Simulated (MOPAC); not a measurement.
Frequency calculation, with input and output: C₃H₆F₂ (part 1 of 3)

C₃H₆F₂, SMILES CC(C)(F)F, computed with MNDOD, closed shell (MOPAC 23.2.5).

The geometry was optimised with MNDOD.

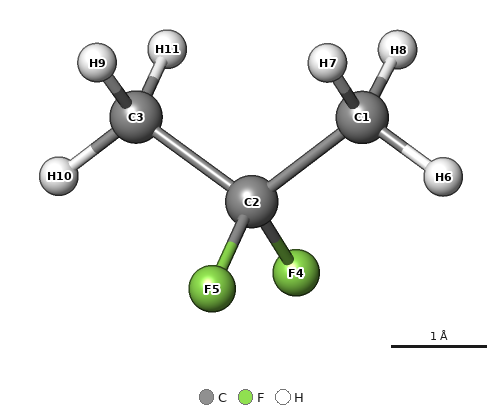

*The structure as given in the input (ball-and-stick view, seen at a tilt; atoms are numbered from 1 in the order of the input).*

Bond lengths as drawn: C–C 1.58 Å, C–F 1.36 Å and C–H 1.11 Å.

The input (c3h6f2.mop):
```
mndod thermo(200,600,200) force aux(precision=9) threads=1
C3H6F2, MNDOD

C     -1.198893 +1     0.436016 +1     0.414110 +1
C      0.160736 +1     0.414907 +1    -0.392919 +1
C      1.028672 +1    -0.855637 +1    -0.028603 +1
F     -0.086490 +1     0.447685 +1    -1.732612 +1
F      0.869071 +1     1.553774 +1    -0.151628 +1
H     -1.804844 +1     1.326601 +1     0.157924 +1
H     -0.998858 +1     0.455934 +1     1.502484 +1
H     -1.796494 +1    -0.466399 +1     0.182840 +1
H      1.270118 +1    -0.858560 +1     1.051518 +1
H      1.979852 +1    -0.868829 +1    -0.595204 +1
H      0.471841 +1    -1.781958 +1    -0.267013 +1
```

Hardware: 1 thread of Arm Neoverse V1, 24 GiB of memory available, shared host.

Run as:
```bash
mopac c3h6f2.mop
```

What the program printed:
```
MOPAC v23.2.5
MNDOD CALCULATION RESULTS

 *  MNDOD      - The MNDOD Hamiltonian to be used
 *  FORCE      - FORCE CALCULATION SPECIFIED
 *  THREADS=1  - MULTI-THREADING NOT USED
 *  AUX        - OUTPUT AUXILIARY INFORMATION
 *  THERMO     - THERMODYNAMIC QUANTITIES TO BE CALCULATED
mndod thermo(200,600,200) force aux(precision=9) threads=1
 C3H6F2, MNDOD

   ATOM   CHEMICAL          X               Y               Z
  NUMBER   SYMBOL      (ANGSTROMS)     (ANGSTROMS)     (ANGSTROMS)

     1       C         -1.19889300  *   0.43601600  *   0.41411000  *
     2       C          0.16073600  *   0.41490700  *  -0.39291900  *
     3       C          1.02867200  *  -0.85563700  *  -0.02860300  *
     4       F         -0.08649000  *   0.44768500  *  -1.73261200  *
     5       F          0.86907100  *   1.55377400  *  -0.15162800  *
     6       H         -1.80484400  *   1.32660100  *   0.15792400  *
     7       H         -0.99885800  *   0.45593400  *   1.50248400  *
     8       H         -1.79649400  *  -0.46639900  *   0.18284000  *
     9       H          1.27011800  *  -0.85856000  *   1.05151800  *
    10       H          1.97985200  *  -0.86882900  *  -0.59520400  *
    11       H          0.47184100  *  -1.78195800  *  -0.26701300  *

          CARTESIAN COORDINATES

    NO.       ATOM           X           Y           Z

     1         C         -1.1989      0.4360      0.4141
     2         C          0.1607      0.4149     -0.3929
     3         C          1.0287     -0.8556     -0.0286
     4         F         -0.0865      0.4477     -1.7326
     5         F          0.8691      1.5538     -0.1516
     6         H         -1.8048      1.3266      0.1579
     7         H         -0.9989      0.4559      1.5025
     8         H         -1.7965     -0.4664      0.1828
     9         H          1.2701     -0.8586      1.0515
    10         H          1.9799     -0.8688     -0.5952
    11         H          0.4718     -1.7820     -0.2670

           Empirical Formula: C3 H6 F2  =    11 atoms

      MOLECULAR POINT GROUP   :   C2v

      RHF CALCULATION, NO. OF DOUBLY OCCUPIED LEVELS = 16

          HEAT OF FORMATION =    -112.389346 KCALS/MOLE

          CARTESIAN COORDINATE DERIVATIVES

   NUMBER  ATOM         X            Y            Z

     1       C      0.000161    -0.000088     0.001412
     2       C     -0.001373     0.000681     0.002257
     3       C      0.001423    -0.001386     0.000711
     4       F      0.004790     0.001573    -0.002697
     5       F      0.000229     0.000880     0.001146
     6       H     -0.000023     0.001689    -0.001747
     7       H     -0.001258     0.000887    -0.000299
     8       H     -0.001512    -0.000083     0.000056
     9       H      0.001449    -0.002794    -0.001931
    10       H      0.000600    -0.001815    -0.001268
    11       H     -0.004485     0.000457     0.002360

 DIPOLE           X         Y         Z       TOTAL
 POINT-CHG.    -1.449     2.125     0.000     2.572
 HYBRID        -0.065     0.096    -0.000     0.116
 SUM           -1.514     2.220     0.000     2.688

          GRADIENT NORM =   0.01021

          MOLECULAR WEIGHT =   80.08

          ROTATIONAL CONSTANTS IN CM(-1)

          A =    0.16465973   B =    0.16000975   C =    0.14898488

           PRINCIPAL MOMENTS OF INERTIA IN UNITS OF 10**(-40)*GRAM-CM**2

          A =      170.0112   B =      174.9518   C =      187.8982

          ORIENTATION OF MOLECULE IN FORCE CALCULATION

    NO.       ATOM         X         Y         Z

     1          C      -1.6067    0.0373    0.0000
     2          C      -0.0254    0.0373    0.0000
     3          C       0.5519    1.5093    0.0000
     4          F       0.4453   -0.6530    1.0766
     5          F       0.4453   -0.6529   -1.0766
     6          H      -2.0088   -0.9943   -0.0005
     7          H      -1.9904    0.5579   -0.8981
     8          H      -1.9904    0.5571    0.8986
     9          H       0.2083    2.0563   -0.8987
    10          H       1.6591    1.5071    0.0007
    11          H       0.2072    2.0567    0.8980

    FIRST DERIVATIVES WILL BE USED IN THE CALCULATION OF SECOND DERIVATIVES

          ESTIMATED TIME TO COMPLETE CALCULATION =        0.26 SECONDS

    FOR POINT-GROUP C2v  THERE ARE   4 UNIQUE SYMMETRY FUNCTIONS.

 STEP:   1 TIME =     0.00 SECS, INTEGRAL =      0.00 TIME LEFT: 172799.99
 STEP:   2 TIME =     0.00 SECS, INTEGRAL =      0.01 TIME LEFT: 172799.99
 STEP:   3 TIME =     0.00 SECS, INTEGRAL =      0.01 TIME LEFT: 172799.98
 STEP:   4 TIME =     0.00 SECS, INTEGRAL =      0.02 TIME LEFT: 172799.98
 STEP:   5 TIME =     0.00 SECS, INTEGRAL =      0.02 TIME LEFT: 172799.98
 STEP:   6 TIME =     0.00 SECS, INTEGRAL =      0.02 TIME LEFT: 172799.98
 STEP:   7                       INTEGRAL =      0.02 TIME LEFT: 172799.98
 STEP:   8                       INTEGRAL =      0.02 TIME LEFT: 172799.98
 STEP:   9                       INTEGRAL =      0.02 TIME LEFT: 172799.98
 STEP:  10 TIME =     0.00 SECS, INTEGRAL =      0.02 TIME LEFT: 172799.98
 STEP:  11 TIME =     0.00 SECS, INTEGRAL =      0.02 TIME LEFT: 172799.97
 STEP:  12 TIME =     0.00 SECS, INTEGRAL =      0.03 TIME LEFT: 172799.97
 STEP:  13                       INTEGRAL =      0.03 TIME LEFT: 172799.97
 STEP:  14                       INTEGRAL =      0.03 TIME LEFT: 172799.97
 STEP:  15                       INTEGRAL =      0.03 TIME LEFT: 172799.97
 STEP:  16 TIME =     0.00 SECS, INTEGRAL =      0.03 TIME LEFT: 172799.96
 STEP:  17 TIME =     0.00 SECS, INTEGRAL =      0.04 TIME LEFT: 172799.96
 STEP:  18 TIME =     0.00 SECS, INTEGRAL =      0.04 TIME LEFT: 172799.96
 STEP:  19 TIME =     0.00 SECS, INTEGRAL =      0.04 TIME LEFT: 172799.96
 STEP:  20 TIME =     0.00 SECS, INTEGRAL =      0.04 TIME LEFT: 172799.95
 STEP:  21 TIME =     0.00 SECS, INTEGRAL =      0.05 TIME LEFT: 172799.95
 STEP:  22                       INTEGRAL =      0.05 TIME LEFT: 172799.95
 STEP:  23                       INTEGRAL =      0.05 TIME LEFT: 172799.95
 STEP:  24                       INTEGRAL =      0.05 TIME LEFT: 172799.95
 STEP:  25                       INTEGRAL =      0.05 TIME LEFT: 172799.95
 STEP:  26                       INTEGRAL =      0.05 TIME LEFT: 172799.95
 STEP:  27                       INTEGRAL =      0.05 TIME LEFT: 172799.95
 STEP:  28                       INTEGRAL =      0.05 TIME LEFT: 172799.95
 STEP:  29                       INTEGRAL =      0.05 TIME LEFT: 172799.95
 STEP:  30                       INTEGRAL =      0.05 TIME LEFT: 172799.95
 STEP:  31                       INTEGRAL =      0.05 TIME LEFT: 172799.95
 STEP:  32                       INTEGRAL =      0.05 TIME LEFT: 172799.95
 STEP:  33                       INTEGRAL =      0.05 TIME LEFT: 172799.95

(To convert to Hartree/Bohr^2, multiply by (10^(-21) x N x a0^2)/(4.184 x 627.51) =  0.0642)

           FORCE MATRIX IN MILLIDYNES/ANGSTROM

                  C  1       C  2       C  3       F  4       F  5       H  6
 ------------------------------------------------------------------------------
     C    1  15.528007
     C    2   3.296631  18.943682
     C    3   0.529215   3.297156  15.528007
     F    4   1.039964   8.334865   1.040096  10.804845
     F    5   1.040277   8.333669   1.040089   2.006844  10.804845
     H    6   5.344787   0.584249   0.044820   0.037255   0.037161   6.165657
     H    7   5.348034   0.541883   0.027085   0.090227   0.042041   0.580641
     H    8   5.347660   0.542230   0.027005   0.041930   0.090085   0.580685
     H    9   0.027005   0.542159   5.347660   0.090085   0.041930   0.000776
     H   10   0.044885   0.584207   5.344457   0.037212   0.037121   0.008661
     H   11   0.027049   0.542124   5.347750   0.041999   0.090357   0.000804

                  H  7       H  8       H  9       H 10       H 11
 ------------------------------------------------------------------
     H    7   6.176210
     H    8   0.577447   6.176210
     H    9   0.015917   0.003533   6.176210
     H   10   0.000800   0.000800   0.580685   6.165657
     H   11   0.003533   0.015917   0.577447   0.580641   6.176210

          HEAT OF FORMATION =    -112.389346 KCALS/MOLE

          ZERO POINT ENERGY      58.371 KCAL/MOL

           NORMAL COORDINATE ANALYSIS (Total motion = 1 Angstrom)

   Root No.       1         2         3         4         5         6         7         8

                 1 A2      1 B1      1 A1      2 A2      2 B1      1 B2      2 A1      3 A1

                 155.6     182.8     356.0     375.9     490.9     587.2     599.2     936.1

           1   -0.0000   -0.0000   -0.0150   -0.0000    0.0000    0.0804   -0.0710    0.1027
           2    0.0000    0.0000   -0.0767   -0.0000   -0.0000   -0.0249   -0.0127    0.0163
           3    0.0080    0.0075    0.0000    0.0717   -0.0458    0.0000   -0.0000    0.0000
           4    0.0000   -0.0000   -0.0132   -0.0000   -0.0000    0.0612   -0.0460   -0.0269
           5    0.0000    0.0000    0.0193   -0.0000    0.0000    0.0417    0.0674    0.0394
           6    0.0000    0.0011   -0.0000    0.0000    0.0662    0.0000   -0.0000   -0.0000
           7    0.0000   -0.0000    0.0769   -0.0000   -0.0000    0.0062    0.0377   -0.0527
           8   -0.0000    0.0000   -0.0141    0.0000    0.0000    0.0840    0.0614   -0.0897
           9   -0.0080    0.0075   -0.0000   -0.0717   -0.0458    0.0000   -0.0000   -0.0000
          10    0.0043    0.0054   -0.0227   -0.0699    0.0342   -0.0507    0.0253   -0.0146
          11    0.0030   -0.0079    0.0333   -0.0477   -0.0502   -0.0346   -0.0371    0.0214
          12    0.0000   -0.0065    0.0139   -0.0000    0.0226   -0.0000   -0.1044   -0.0467
          13   -0.0043   -0.0054   -0.0227    0.0699   -0.0342   -0.0507    0.0253   -0.0146
          14   -0.0030    0.0079    0.0333    0.0477    0.0502   -0.0345   -0.0371    0.0214
          15   -0.0000   -0.0065   -0.0139   -0.0000    0.0226   -0.0000    0.1044    0.0467
          16    0.0000   -0.0000    0.0668   -0.0000    0.0000    0.1644    0.0069    0.2112
          17   -0.0000    0.0000   -0.1101   -0.0000   -0.0000   -0.0613   -0.0439   -0.0330
          18   -0.1518    0.1693    0.0000    0.1061   -0.0972    0.0000    0.0000    0.0000
          19   -0.0038   -0.0029   -0.0536   -0.0649    0.0946    0.0355   -0.1061    0.0438
          20    0.1405   -0.1381   -0.1067   -0.0035    0.0009   -0.0615   -0.0430   -0.0287
          21    0.0911   -0.0714    0.0001    0.0994   -0.0885   -0.0012   -0.0006   -0.0027
          22    0.0038    0.0029   -0.0536    0.0649   -0.0946    0.0355   -0.1061    0.0438
          23   -0.1405    0.1381   -0.1067    0.0035   -0.0009   -0.0615   -0.0430   -0.0287
          24    0.0911   -0.0714   -0.0001    0.0995   -0.0885    0.0012    0.0006    0.0027
          25    0.1294    0.1296    0.1189   -0.0270   -0.0354   -0.0443    0.0788    0.0107
          26   -0.0549   -0.0478    0.0110   -0.0591   -0.0877    0.0555    0.0831   -0.0513
          27   -0.0911   -0.0714    0.0001   -0.0994   -0.0885    0.0012   -0.0006   -0.0027
          28   -0.0000   -0.0000    0.0781    0.0000   -0.0000    0.0029    0.0384   -0.0465
          29    0.0000    0.0000   -0.1024    0.0000    0.0000    0.1754   -0.0225   -0.2087
          30    0.1518    0.1693   -0.0000   -0.1060   -0.0972    0.0000   -0.0000   -0.0000
          31   -0.1294   -0.1296    0.1189    0.0270    0.0354   -0.0443    0.0788    0.0107
          32    0.0549    0.0478    0.0110    0.0591    0.0877    0.0555    0.0831   -0.0513
          33   -0.0911   -0.0714   -0.0001   -0.0994   -0.0885   -0.0012    0.0006    0.0027

   Root No.       9        10        11        12        13        14        15        16

                 2 B2      3 A2      3 B1      4 A1      3 B2      4 B2      5 A1      4 A2

                1011.8    1054.8    1063.9    1083.4    1273.1    1435.3    1438.5    1439.6

           1   -0.0295   -0.0000    0.0000    0.0093   -0.0717   -0.0005    0.0010    0.0000
           2    0.0324    0.0000    0.0000   -0.0365   -0.0332   -0.0226   -0.0232    0.0000
           3    0.0000    0.0402   -0.0392   -0.0000   -0.0000    0.0000    0.0000   -0.0225
           4    0.0255    0.0000    0.0000   -0.0012    0.1624   -0.0004   -0.0011    0.0000
           5    0.0174    0.0000    0.0000    0.0017    0.1107   -0.0003    0.0016    0.0000
           6    0.0000    0.0000   -0.0075   -0.0000    0.0000    0.0000   -0.0000    0.0000
           7    0.0194    0.0000    0.0000    0.0306   -0.0571   -0.0212    0.0212   -0.0000
           8   -0.0393   -0.0000   -0.0000   -0.0220   -0.0546    0.0077   -0.0094    0.0000
           9    0.0000   -0.0402   -0.0392    0.0000   -0.0000    0.0000   -0.0000    0.0225
          10    0.0018   -0.0035    0.0105   -0.0096   -0.0081   -0.0003    0.0002    0.0001
          11    0.0012   -0.0024   -0.0154    0.0140   -0.0055   -0.0002   -0.0003    0.0000
          12   -0.0000   -0.0000    0.0195   -0.0236    0.0000   -0.0000    0.0000   -0.0000
          13    0.0017    0.0035   -0.0105   -0.0096   -0.0081   -0.0003    0.0002   -0.0001
          14    0.0012    0.0024    0.0154    0.0140   -0.0055   -0.0002   -0.0003   -0.0000
          15   -0.0000   -0.0000    0.0195    0.0236    0.0000   -0.0000   -0.0000   -0.0000
          16    0.1644    0.0000   -0.0000   -0.1878   -0.2110    0.0780    0.0692   -0.0000
          17   -0.0486    0.0000    0.0000    0.0474    0.0373   -0.0417   -0.0382    0.0000
          18    0.0000   -0.0504    0.0498   -0.0000   -0.0000    0.0000    0.0000    0.2183
          19   -0.1256    0.1958   -0.1842    0.1115    0.0326   -0.0310   -0.0361    0.0628
          20   -0.0457   -0.0003    0.0005    0.0422    0.0369    0.1566    0.1580    0.1103
          21    0.0013   -0.0520    0.0473   -0.0024   -0.0015    0.1106    0.1140    0.0261
          22   -0.1256   -0.1958    0.1842    0.1115    0.0326   -0.0310   -0.0360   -0.0628
          23   -0.0457    0.0003   -0.0005    0.0422    0.0369    0.1566    0.1580   -0.1103
          24   -0.0013   -0.0520    0.0473    0.0024    0.0015   -0.1106   -0.1140    0.0261
          25   -0.0884    0.0712    0.0668   -0.0800    0.0463    0.1344   -0.1339    0.1256
          26   -0.1002    0.1824    0.1717   -0.0884    0.0169   -0.0860    0.0913    0.0182
          27   -0.0013    0.0520    0.0473   -0.0024    0.0015   -0.1106    0.1140   -0.0261
          28    0.0148   -0.0000    0.0000    0.0245   -0.0424   -0.0103    0.0103    0.0000
          29    0.1708   -0.0000   -0.0000    0.1922   -0.2101    0.0879   -0.0784   -0.0000
          30    0.0000    0.0504    0.0497    0.0000   -0.0000   -0.0000   -0.0000   -0.2183
          31   -0.0884   -0.0712   -0.0668   -0.0800    0.0463    0.1344   -0.1339   -0.1256
          32   -0.1002   -0.1824   -0.1717   -0.0884    0.0169   -0.0860    0.0913   -0.0182
          33    0.0013    0.0520    0.0473    0.0024   -0.0015    0.1106   -0.1140   -0.0261

   Root No.      17        18        19        20        21        22        23        24

                 4 B1      5 B2      6 A1      7 A1      5 B1      6 B2      8 A1      5 A2

                1445.5    1474.9    1484.1    1536.1    1564.9    3281.3    3283.1    3285.4
```

Time and hardware: the MOPAC run behind this (11 atoms in its input) took 0.08 s of wall time on one thread of Arm Neoverse V1. The machine was shared with other jobs.
